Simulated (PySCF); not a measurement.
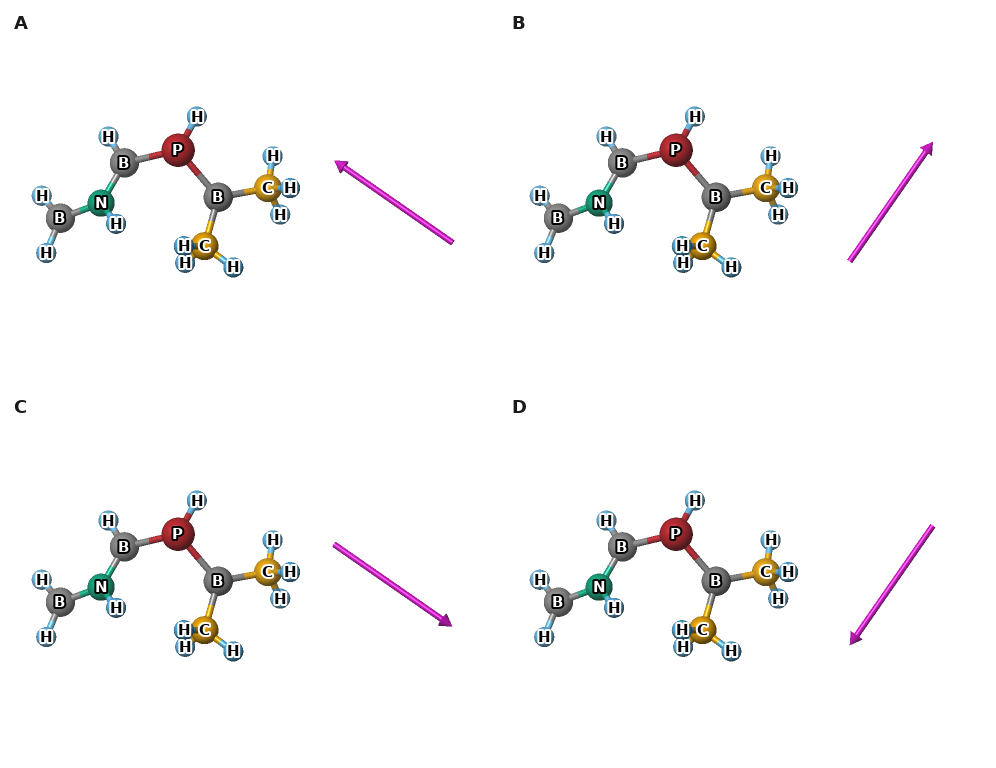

The same molecule four times, each with an arrow. The computed structure is the end point of a GFN2-xTB optimisation. No frequency run is at hand to confirm it as a minimum. Method: ωB97X-D/def2-SVPD, gas phase (PySCF 2.14.0).

> Which arrow points along the dipole moment, from the negative to the positive end?

C. The dipole moment is 1.58 D.

The geometry is semi-empirical. Around B, P such bond lengths and angles can be off by a tenth of an ångström or more and by several degrees, and values that hang on the shape move with them.

Run time: the TDDFT wB97X-D/def2-SVPD run behind this (18 atoms in its input) took 42 s of wall time on one thread of Intel Xeon 6975P-C, with a peak memory of 1 GiB. The host was shared, so the time is rough.
